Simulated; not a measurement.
Molecular dynamics of GaH₅SO₂ (part 1 of 3)

System: GaH₅SO₂.
Method: RKS B3LYP/def2-SVP.

It belongs to a series of runs on one base structure; here: dynamics from the highest image of the converged band.

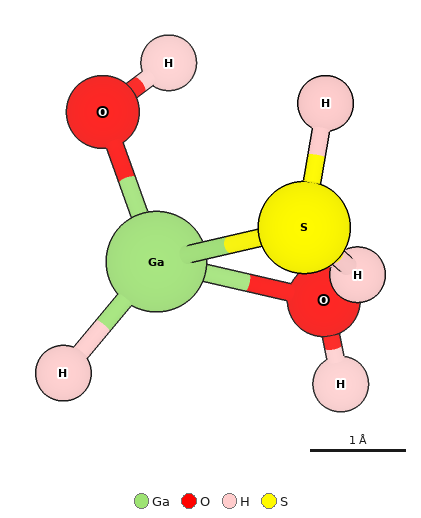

**Figure 1.** The structure as given in the input (ball-and-stick view, seen at a tilt). Sticks mark near contacts.

### Input
```yaml
crystal:
  periodic: [false, false, false]
  atoms:
    - { symbol: Ga, position_ang: [-0.147537, 0.252119, -0.040779] }
    - { symbol: O, position_ang: [-0.160844, -0.282397, 1.810381] }
    - { symbol: H, position_ang: [-0.908479, -0.79722, 2.14764] }
    - { symbol: O, position_ang: [1.448501, -0.102282, -0.780418] }
    - { symbol: H, position_ang: [2.134702, -0.328982, -0.139933] }
    - { symbol: H, position_ang: [-1.47088, 0.166485, -0.852045] }
    - { symbol: S, position_ang: [-0.056954, 2.445334, 1.275359] }
    - { symbol: H, position_ang: [1.295345, 2.484105, 1.322562] }
    - { symbol: H, position_ang: [-0.160155, 1.105837, 2.011735] }
basis:
  gaussian: { orbitals: def2-SVP }
hamiltonian:
  xc: b3lyp
md:
  timestep: 0.5
  n_steps: 200
  ensemble: nve
  temperature: 300.0
  initial_velocities: maxwell_boltzmann
  seed: 9398
```

Run on 2 threads of Arm Neoverse V1, 24 GiB of memory available, shared host.

Launch command:
```bash
dft run input.yaml --threads 2 --pin off --max-ram 3072MiB --backend cpu --events-out ev --progress --plain --runs-dir out
```

### What the program printed
```
Engine: dft, aarch64-unknown-linux-gnu
Functional definition: B3LYP
  parameter a0 = 0.2
  parameter ax = 0.72
  parameter ac = 0.81
  exchange = (1 - a0 - ax)*slater_x + ax*b88_x + a0*exact_x
  correlation = (1 - ac)*vwn_rpa_c + ac*lyp_c
1061 factors; integrals over basis functions are off by at most 4.3e-4 eV
mean field evaluation 1: about -67369.1056 eV, gradient 7.6e1 eV
mean field evaluation 2: about -67328.7716 eV, gradient 1.6e2 eV
mean field evaluation 4: about -67378.6221 eV, gradient 1.1e1 eV
mean field evaluation 8: about -67378.8493 eV, gradient 2.1e-1 eV
mean field evaluation 16: about -67378.8493 eV, gradient 4.0e-5 eV
mean field -67378.84934032 eV, -2476.1270422322 hartree, gradient 4.0e-5 eV, S^2 0.000000; 0 other end points of the search recorded, 0 dependent functions left out
the calculation of the forces begins
reference -67378.84958656 eV, -2476.1270512815 hartree; 34, 34 occupied and 69, 69 virtual orbitals, 1061 factors
md step     0: t =     0.00 fs  T =   300.0 K  F+E_penalty+E_count = -67378.84934032 eV  E_kin = 0.271446 eV  conserved = -67378.57789432 eV  (26 SCF iters)
these checks for a lower state are left out or cut short: starts, cluster_reference, orbital_swaps, neighbouring_geometries, increment
1061 factors; integrals over basis functions are off by at most 4.3e-4 eV
mean field -67378.84013668 eV, -2476.1267040048 hartree, gradient 7.1e-5 eV, S^2 0.000000; 0 other end points of the search recorded, 0 dependent functions left out
the calculation of the forces begins
reference -67378.84038363 eV, -2476.1267130799 hartree; 34, 34 occupied and 69, 69 virtual orbitals, 1061 factors
md step     1: t =     0.50 fs  T =   290.2 K  F+E_penalty+E_count = -67378.84013668 eV  E_kin = 0.262609 eV  conserved = -67378.57752720 eV  (26 SCF iters)
[... from here on the SCF iterations and repeated set-up lines of each step are left out, up to the last step ...]
md step     2: t =     1.00 fs  T =   265.2 K  F+E_penalty+E_count = -67378.81683258 eV  E_kin = 0.239928 eV  conserved = -67378.57690413 eV  (26 SCF iters)
md step     3: t =     1.50 fs  T =   234.9 K  F+E_penalty+E_count = -67378.78882801 eV  E_kin = 0.212537 eV  conserved = -67378.57629104 eV  (26 SCF iters)
md step     4: t =     2.00 fs  T =   209.7 K  F+E_penalty+E_count = -67378.76563757 eV  E_kin = 0.189763 eV  conserved = -67378.57587471 eV  (26 SCF iters)
md step     5: t =     2.50 fs  T =   196.8 K  F+E_penalty+E_count = -67378.75382982 eV  E_kin = 0.178077 eV  conserved = -67378.57575269 eV  (26 SCF iters)
md step     6: t =     3.00 fs  T =   198.3 K  F+E_penalty+E_count = -67378.75537891 eV  E_kin = 0.179433 eV  conserved = -67378.57594587 eV  (26 SCF iters)
md step     7: t =     3.50 fs  T =   211.0 K  F+E_penalty+E_count = -67378.76731806 eV  E_kin = 0.190917 eV  conserved = -67378.57640106 eV  (26 SCF iters)
md step     8: t =     4.00 fs  T =   227.3 K  F+E_penalty+E_count = -67378.78267693 eV  E_kin = 0.205704 eV  conserved = -67378.57697285 eV  (26 SCF iters)
md step     9: t =     4.50 fs  T =   238.1 K  F+E_penalty+E_count = -67378.79287123 eV  E_kin = 0.215447 eV  conserved = -67378.57742434 eV  (26 SCF iters)
md step    10: t =     5.00 fs  T =   236.5 K  F+E_penalty+E_count = -67378.79148252 eV  E_kin = 0.214004 eV  conserved = -67378.57747882 eV  (25 SCF iters)
md step    11: t =     5.50 fs  T =   222.6 K  F+E_penalty+E_count = -67378.77838989 eV  E_kin = 0.201391 eV  conserved = -67378.57699861 eV  (26 SCF iters)
md step    12: t =     6.00 fs  T =   204.8 K  F+E_penalty+E_count = -67378.76149462 eV  E_kin = 0.185285 eV  conserved = -67378.57620939 eV  (26 SCF iters)
md step    13: t =     6.50 fs  T =   195.9 K  F+E_penalty+E_count = -67378.75296406 eV  E_kin = 0.177284 eV  conserved = -67378.57567958 eV  (26 SCF iters)
md step    14: t =     7.00 fs  T =   204.4 K  F+E_penalty+E_count = -67378.76076884 eV  E_kin = 0.184916 eV  conserved = -67378.57585242 eV  (26 SCF iters)
md step    15: t =     7.50 fs  T =   227.3 K  F+E_penalty+E_count = -67378.78226679 eV  E_kin = 0.205678 eV  conserved = -67378.57658910 eV  (26 SCF iters)
md step    16: t =     8.00 fs  T =   252.9 K  F+E_penalty+E_count = -67378.80619429 eV  E_kin = 0.228874 eV  conserved = -67378.57732069 eV  (26 SCF iters)
md step    17: t =     8.50 fs  T =   269.0 K  F+E_penalty+E_count = -67378.82099300 eV  E_kin = 0.243395 eV  conserved = -67378.57759825 eV  (26 SCF iters)
md step    18: t =     9.00 fs  T =   270.0 K  F+E_penalty+E_count = -67378.82171739 eV  E_kin = 0.244343 eV  conserved = -67378.57737423 eV  (26 SCF iters)
md step    19: t =     9.50 fs  T =   258.9 K  F+E_penalty+E_count = -67378.81116212 eV  E_kin = 0.234289 eV  conserved = -67378.57687283 eV  (26 SCF iters)
md step    20: t =    10.00 fs  T =   243.5 K  F+E_penalty+E_count = -67378.79670046 eV  E_kin = 0.220339 eV  conserved = -67378.57636127 eV  (27 SCF iters)
md step    21: t =    10.50 fs  T =   232.2 K  F+E_penalty+E_count = -67378.78616889 eV  E_kin = 0.210142 eV  conserved = -67378.57602664 eV  (26 SCF iters)
md step    22: t =    11.00 fs  T =   230.8 K  F+E_penalty+E_count = -67378.78482250 eV  E_kin = 0.208867 eV  conserved = -67378.57595548 eV  (26 SCF iters)
md step    23: t =    11.50 fs  T =   240.6 K  F+E_penalty+E_count = -67378.79383426 eV  E_kin = 0.217679 eV  conserved = -67378.57615551 eV  (26 SCF iters)
md step    24: t =    12.00 fs  T =   258.1 K  F+E_penalty+E_count = -67378.81011739 eV  E_kin = 0.233545 eV  conserved = -67378.57657233 eV  (25 SCF iters)
md step    25: t =    12.50 fs  T =   276.5 K  F+E_penalty+E_count = -67378.82724147 eV  E_kin = 0.250155 eV  conserved = -67378.57708630 eV  (26 SCF iters)
md step    26: t =    13.00 fs  T =   287.3 K  F+E_penalty+E_count = -67378.83745513 eV  E_kin = 0.259956 eV  conserved = -67378.57749895 eV  (26 SCF iters)
md step    27: t =    13.50 fs  T =   284.4 K  F+E_penalty+E_count = -67378.83489688 eV  E_kin = 0.257337 eV  conserved = -67378.57755963 eV  (26 SCF iters)
md step    28: t =    14.00 fs  T =   267.8 K  F+E_penalty+E_count = -67378.81940270 eV  E_kin = 0.242303 eV  conserved = -67378.57709981 eV  (26 SCF iters)
md step    29: t =    14.50 fs  T =   245.9 K  F+E_penalty+E_count = -67378.79873717 eV  E_kin = 0.222476 eV  conserved = -67378.57626166 eV  (26 SCF iters)
md step    30: t =    15.00 fs  T =   232.6 K  F+E_penalty+E_count = -67378.78602503 eV  E_kin = 0.210455 eV  conserved = -67378.57557047 eV  (26 SCF iters)
md step    31: t =    15.50 fs  T =   238.9 K  F+E_penalty+E_count = -67378.79175701 eV  E_kin = 0.216184 eV  conserved = -67378.57557266 eV  (25 SCF iters)
md step    32: t =    16.00 fs  T =   264.7 K  F+E_penalty+E_count = -67378.81583120 eV  E_kin = 0.239536 eV  conserved = -67378.57629516 eV  (26 SCF iters)
md step    33: t =    16.50 fs  T =   298.4 K  F+E_penalty+E_count = -67378.84718879 eV  E_kin = 0.269981 eV  conserved = -67378.57720770 eV  (26 SCF iters)
md step    34: t =    17.00 fs  T =   324.7 K  F+E_penalty+E_count = -67378.87154058 eV  E_kin = 0.293795 eV  conserved = -67378.57774563 eV  (26 SCF iters)
md step    35: t =    17.50 fs  T =   334.0 K  F+E_penalty+E_count = -67378.87990825 eV  E_kin = 0.302187 eV  conserved = -67378.57772141 eV  (26 SCF iters)
md step    36: t =    18.00 fs  T =   325.6 K  F+E_penalty+E_count = -67378.87186324 eV  E_kin = 0.294573 eV  conserved = -67378.57729067 eV  (26 SCF iters)
md step    37: t =    18.50 fs  T =   305.9 K  F+E_penalty+E_count = -67378.85350763 eV  E_kin = 0.276785 eV  conserved = -67378.57672220 eV  (26 SCF iters)
md step    38: t =    19.00 fs  T =   284.2 K  F+E_penalty+E_count = -67378.83342880 eV  E_kin = 0.257192 eV  conserved = -67378.57623715 eV  (26 SCF iters)
md step    39: t =    19.50 fs  T =   268.8 K  F+E_penalty+E_count = -67378.81915667 eV  E_kin = 0.243192 eV  conserved = -67378.57596491 eV  (26 SCF iters)
md step    40: t =    20.00 fs  T =   264.2 K  F+E_penalty+E_count = -67378.81498911 eV  E_kin = 0.239033 eV  conserved = -67378.57595610 eV  (26 SCF iters)
md step    41: t =    20.50 fs  T =   270.7 K  F+E_penalty+E_count = -67378.82111540 eV  E_kin = 0.244919 eV  conserved = -67378.57619623 eV  (27 SCF iters)
md step    42: t =    21.00 fs  T =   284.3 K  F+E_penalty+E_count = -67378.83382421 eV  E_kin = 0.257210 eV  conserved = -67378.57661467 eV  (26 SCF iters)
md step    43: t =    21.50 fs  T =   298.1 K  F+E_penalty+E_count = -67378.84675020 eV  E_kin = 0.269690 eV  conserved = -67378.57706049 eV  (26 SCF iters)
md step    44: t =    22.00 fs  T =   305.1 K  F+E_penalty+E_count = -67378.85336464 eV  E_kin = 0.276058 eV  conserved = -67378.57730650 eV  (25 SCF iters)
md step    45: t =    22.50 fs  T =   302.1 K  F+E_penalty+E_count = -67378.85051454 eV  E_kin = 0.273378 eV  conserved = -67378.57713644 eV  (25 SCF iters)
md step    46: t =    23.00 fs  T =   292.8 K  F+E_penalty+E_count = -67378.84149519 eV  E_kin = 0.264944 eV  conserved = -67378.57655133 eV  (26 SCF iters)
md step    47: t =    23.50 fs  T =   287.0 K  F+E_penalty+E_count = -67378.83561504 eV  E_kin = 0.259682 eV  conserved = -67378.57593310 eV  (26 SCF iters)
md step    48: t =    24.00 fs  T =   294.5 K  F+E_penalty+E_count = -67378.84228570 eV  E_kin = 0.266458 eV  conserved = -67378.57582732 eV  (26 SCF iters)
md step    49: t =    24.50 fs  T =   316.8 K  F+E_penalty+E_count = -67378.86302407 eV  E_kin = 0.286607 eV  conserved = -67378.57641739 eV  (26 SCF iters)
md step    50: t =    25.00 fs  T =   344.3 K  F+E_penalty+E_count = -67378.88886520 eV  E_kin = 0.311571 eV  conserved = -67378.57729469 eV  (26 SCF iters)
md step    51: t =    25.50 fs  T =   363.0 K  F+E_penalty+E_count = -67378.90630187 eV  E_kin = 0.328440 eV  conserved = -67378.57786195 eV  (26 SCF iters)
md step    52: t =    26.00 fs  T =   362.9 K  F+E_penalty+E_count = -67378.90617163 eV  E_kin = 0.328338 eV  conserved = -67378.57783339 eV  (26 SCF iters)
md step    53: t =    26.50 fs  T =   343.7 K  F+E_penalty+E_count = -67378.88826463 eV  E_kin = 0.310944 eV  conserved = -67378.57732096 eV  (26 SCF iters)
md step    54: t =    27.00 fs  T =   313.2 K  F+E_penalty+E_count = -67378.85999503 eV  E_kin = 0.283374 eV  conserved = -67378.57662147 eV  (26 SCF iters)
md step    55: t =    27.50 fs  T =   282.9 K  F+E_penalty+E_count = -67378.83199199 eV  E_kin = 0.255977 eV  conserved = -67378.57601524 eV  (26 SCF iters)
md step    56: t =    28.00 fs  T =   263.0 K  F+E_penalty+E_count = -67378.81368914 eV  E_kin = 0.238010 eV  conserved = -67378.57567960 eV  (26 SCF iters)
md step    57: t =    28.50 fs  T =   259.4 K  F+E_penalty+E_count = -67378.81038808 eV  E_kin = 0.234702 eV  conserved = -67378.57568633 eV  (26 SCF iters)
md step    58: t =    29.00 fs  T =   271.9 K  F+E_penalty+E_count = -67378.82201882 eV  E_kin = 0.246000 eV  conserved = -67378.57601867 eV  (26 SCF iters)
md step    59: t =    29.50 fs  T =   294.9 K  F+E_penalty+E_count = -67378.84338444 eV  E_kin = 0.266800 eV  conserved = -67378.57658448 eV  (26 SCF iters)
md step    60: t =    30.00 fs  T =   318.8 K  F+E_penalty+E_count = -67378.86569397 eV  E_kin = 0.288478 eV  conserved = -67378.57721631 eV  (26 SCF iters)
md step    61: t =    30.50 fs  T =   333.4 K  F+E_penalty+E_count = -67378.87934741 eV  E_kin = 0.301679 eV  conserved = -67378.57766845 eV  (26 SCF iters)
md step    62: t =    31.00 fs  T =   331.7 K  F+E_penalty+E_count = -67378.87783404 eV  E_kin = 0.300155 eV  conserved = -67378.57767892 eV  (26 SCF iters)
md step    63: t =    31.50 fs  T =   314.4 K  F+E_penalty+E_count = -67378.86163825 eV  E_kin = 0.284496 eV  conserved = -67378.57714203 eV  (26 SCF iters)
md step    64: t =    32.00 fs  T =   290.8 K  F+E_penalty+E_count = -67378.83947872 eV  E_kin = 0.263162 eV  conserved = -67378.57631626 eV  (26 SCF iters)
md step    65: t =    32.50 fs  T =   274.4 K  F+E_penalty+E_count = -67378.82408622 eV  E_kin = 0.248316 eV  conserved = -67378.57577002 eV  (26 SCF iters)
md step    66: t =    33.00 fs  T =   273.9 K  F+E_penalty+E_count = -67378.82372887 eV  E_kin = 0.247815 eV  conserved = -67378.57591352 eV  (26 SCF iters)
md step    67: t =    33.50 fs  T =   287.0 K  F+E_penalty+E_count = -67378.83625387 eV  E_kin = 0.259669 eV  conserved = -67378.57658523 eV  (26 SCF iters)
md step    68: t =    34.00 fs  T =   303.0 K  F+E_penalty+E_count = -67378.85139550 eV  E_kin = 0.274158 eV  conserved = -67378.57723719 eV  (26 SCF iters)
md step    69: t =    34.50 fs  T =   310.9 K  F+E_penalty+E_count = -67378.85879738 eV  E_kin = 0.281334 eV  conserved = -67378.57746362 eV  (26 SCF iters)
md step    70: t =    35.00 fs  T =   306.2 K  F+E_penalty+E_count = -67378.85428775 eV  E_kin = 0.277046 eV  conserved = -67378.57724153 eV  (26 SCF iters)
md step    71: t =    35.50 fs  T =   291.6 K  F+E_penalty+E_count = -67378.84063405 eV  E_kin = 0.263846 eV  conserved = -67378.57678790 eV  (26 SCF iters)
md step    72: t =    36.00 fs  T =   274.2 K  F+E_penalty+E_count = -67378.82447737 eV  E_kin = 0.248134 eV  conserved = -67378.57634359 eV  (26 SCF iters)
md step    73: t =    36.50 fs  T =   261.4 K  F+E_penalty+E_count = -67378.81261513 eV  E_kin = 0.236549 eV  conserved = -67378.57606563 eV  (26 SCF iters)
md step    74: t =    37.00 fs  T =   258.0 K  F+E_penalty+E_count = -67378.80941949 eV  E_kin = 0.233401 eV  conserved = -67378.57601860 eV  (26 SCF iters)
md step    75: t =    37.50 fs  T =   264.7 K  F+E_penalty+E_count = -67378.81569296 eV  E_kin = 0.239496 eV  conserved = -67378.57619688 eV  (26 SCF iters)
md step    76: t =    38.00 fs  T =   278.6 K  F+E_penalty+E_count = -67378.82867022 eV  E_kin = 0.252119 eV  conserved = -67378.57655081 eV  (26 SCF iters)
md step    77: t =    38.50 fs  T =   293.9 K  F+E_penalty+E_count = -67378.84286538 eV  E_kin = 0.265885 eV  conserved = -67378.57698075 eV  (26 SCF iters)
md step    78: t =    39.00 fs  T =   303.3 K  F+E_penalty+E_count = -67378.85176963 eV  E_kin = 0.274446 eV  conserved = -67378.57732403 eV  (26 SCF iters)
md step    79: t =    39.50 fs  T =   301.9 K  F+E_penalty+E_count = -67378.85050853 eV  E_kin = 0.273141 eV  conserved = -67378.57736800 eV  (26 SCF iters)
md step    80: t =    40.00 fs  T =   289.7 K  F+E_penalty+E_count = -67378.83906768 eV  E_kin = 0.262100 eV  conserved = -67378.57696743 eV  (26 SCF iters)
md step    81: t =    40.50 fs  T =   274.1 K  F+E_penalty+E_count = -67378.82424222 eV  E_kin = 0.248001 eV  conserved = -67378.57624125 eV  (26 SCF iters)
md step    82: t =    41.00 fs  T =   267.2 K  F+E_penalty+E_count = -67378.81742375 eV  E_kin = 0.241764 eV  conserved = -67378.57565972 eV  (26 SCF iters)
md step    83: t =    41.50 fs  T =   278.2 K  F+E_penalty+E_count = -67378.82741978 eV  E_kin = 0.251692 eV  conserved = -67378.57572779 eV  (26 SCF iters)
md step    84: t =    42.00 fs  T =   305.7 K  F+E_penalty+E_count = -67378.85311258 eV  E_kin = 0.276638 eV  conserved = -67378.57647433 eV  (26 SCF iters)
md step    85: t =    42.50 fs  T =   337.9 K  F+E_penalty+E_count = -67378.88309645 eV  E_kin = 0.305707 eV  conserved = -67378.57738902 eV  (26 SCF iters)
md step    86: t =    43.00 fs  T =   359.4 K  F+E_penalty+E_count = -67378.90313791 eV  E_kin = 0.325230 eV  conserved = -67378.57790772 eV  (26 SCF iters)
md step    87: t =    43.50 fs  T =   361.2 K  F+E_penalty+E_count = -67378.90468294 eV  E_kin = 0.326853 eV  conserved = -67378.57783039 eV  (26 SCF iters)
md step    88: t =    44.00 fs  T =   343.6 K  F+E_penalty+E_count = -67378.88825003 eV  E_kin = 0.310940 eV  conserved = -67378.57731017 eV  (26 SCF iters)
md step    89: t =    44.50 fs  T =   314.8 K  F+E_penalty+E_count = -67378.86144165 eV  E_kin = 0.284813 eV  conserved = -67378.57662907 eV  (25 SCF iters)
```

The B3LYP/def2-SVP dynamics run behind this (9 atoms in its input) took 8.4 min of wall time on 2 threads of Arm Neoverse V1. The machine was shared, so the time is rough. The program was a development build.
